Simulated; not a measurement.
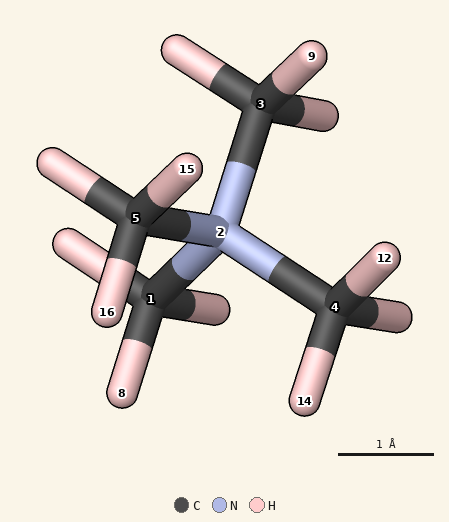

**Figure 1.** The structure as given in the input (stick view, seen at a tilt; atoms are numbered from 1 in the order of the input).

## Run report: C4H12N (charge +1), molecular dynamics

C4H12N, charge +1, SMILES C[N+](C)(C)C, set up with RKS PBE, rpa/def2-SVP.

The geometry comes from this level: PBE0-D4/def2-TZVP.

**Input**
```yaml
crystal:
  periodic: [false, false, false]
  atoms:
    - {symbol: C, position_ang: [-0.234035, 0.553805, -1.362793]}
    - {symbol: N, position_ang: [-0.000003, -0.000001, 0.000005]}
    - {symbol: C, position_ang: [1.350265, 0.409547, 0.477226]}
    - {symbol: C, position_ang: [-0.079923, -1.486623, -0.047724]}
    - {symbol: C, position_ang: [-1.036298, 0.523269, 0.933283]}
    - {symbol: H, position_ang: [-0.171604, 1.639742, -1.318180]}
    - {symbol: H, position_ang: [0.526329, 0.164377, -2.037582]}
    - {symbol: H, position_ang: [-1.223276, 0.251169, -1.701854]}
    - {symbol: H, position_ang: [1.512746, -0.001225, 1.472223]}
    - {symbol: H, position_ang: [1.398285, 1.496619, 0.510599]}
    - {symbol: H, position_ang: [2.100101, 0.024529, -0.211732]}
    - {symbol: H, position_ang: [0.090441, -1.881700, 0.952293]}
    - {symbol: H, position_ang: [0.681772, -1.859496, -0.730318]}
    - {symbol: H, position_ang: [-1.068843, -1.775987, -0.399086]}
    - {symbol: H, position_ang: [-0.856093, 0.114614, 1.926095]}
    - {symbol: H, position_ang: [-2.018699, 0.217720, 0.577376]}
    - {symbol: H, position_ang: [-0.971143, 1.609630, 0.960168]}
basis:
  gaussian: {orbitals: def2-SVP}
total_charge: 1
hamiltonian: {xc: {name: PBE}}
correlation: {method: rpa}
md: {timestep: 0.5 fs, n_steps: 20, ensemble: nvt_langevin, temperature: 1500, initial_velocities: maxwell_boltzmann, friction: 0.01, seed: 932}
```

Command:
```bash
dft run in.yaml --threads 4 --pin off --events-out ev --progress --plain --max-ram 11315MiB
```

**The program's output**
```
Error: forces are implemented only for Hartree–Fock and Kohn–Sham states of molecules, for MP2, coupled cluster and FCI on these and for active spaces without a correction or with SC-NEVPT2: ask for no forces
```

**What the run reported**

```tsv
quantity	value
outcome	refused by the program
hardware	4 threads of AMD EPYC, 15 GiB of memory available, shared host
```

**What went wrong**

The program refused the input: “forces are implemented only for Hartree–Fock and Kohn–Sham states of molecules, for MP2, coupled cluster and FCI on these and for active spaces without a correction or with SC-NEVPT2: ask for no forces”

The run behind this (17 atoms in its input) lasted 0.05 s of wall time on 4 threads of AMD EPYC 9R45. The machine was shared, so the time is rough. The program was a development build.
